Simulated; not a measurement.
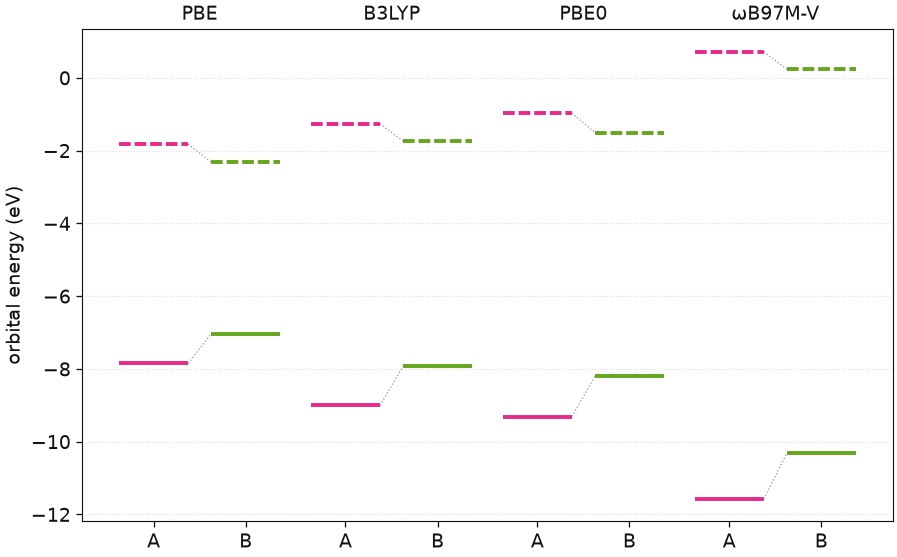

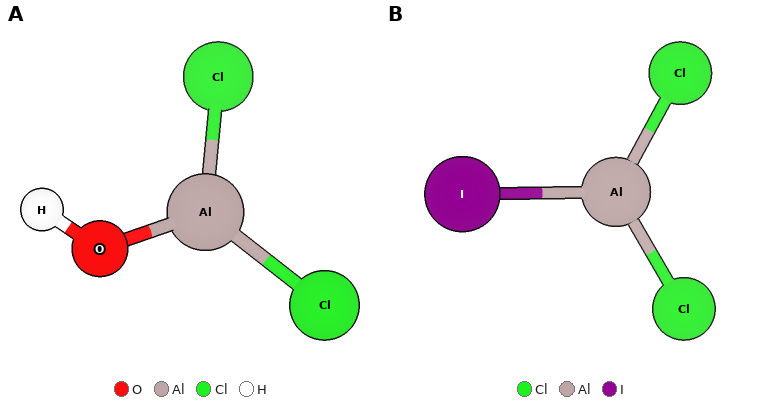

One change: A, AlHOCl₂ (SMILES [OH][Al]([Cl])[Cl]), becomes B, AlICl₂ (SMILES [Cl][Al]([Cl])[I]). OH on Al is replaced by I. HOMO (solid) and LUMO (dashed) computed in def2-TZVPP at PBE0-D4/def2-TZVP geometries, both minima by their frequencies, gas phase. Empty levels above zero depend strongly on the basis.

**What does the change do to HOMO and LUMO?**

PBE: the HOMO rises by 0.81 eV, the LUMO falls by 0.50 eV, and the separation goes from 6.03 to 4.72 eV. B3LYP: the HOMO rises by 1.08 eV, the LUMO falls by 0.48 eV, and the separation goes from 7.74 to 6.19 eV. PBE0: the HOMO rises by 1.10 eV, the LUMO falls by 0.54 eV, and the separation goes from 8.34 to 6.70 eV. ωB97M-V: the HOMO rises by 1.25 eV, the LUMO falls by 0.47 eV, and the separation goes from 12.29 to 10.56 eV.

**Do the functionals agree on the effect?**

They agree on the direction for both levels; the HOMO shift lies between 0.81 and 1.25 eV and the LUMO shift between −0.54 and −0.47 eV, while the separations themselves differ by up to 6.3 eV between functionals.

Note: core potentials past krypton; spin-orbit coupling is left out, and with I it can shift these values.
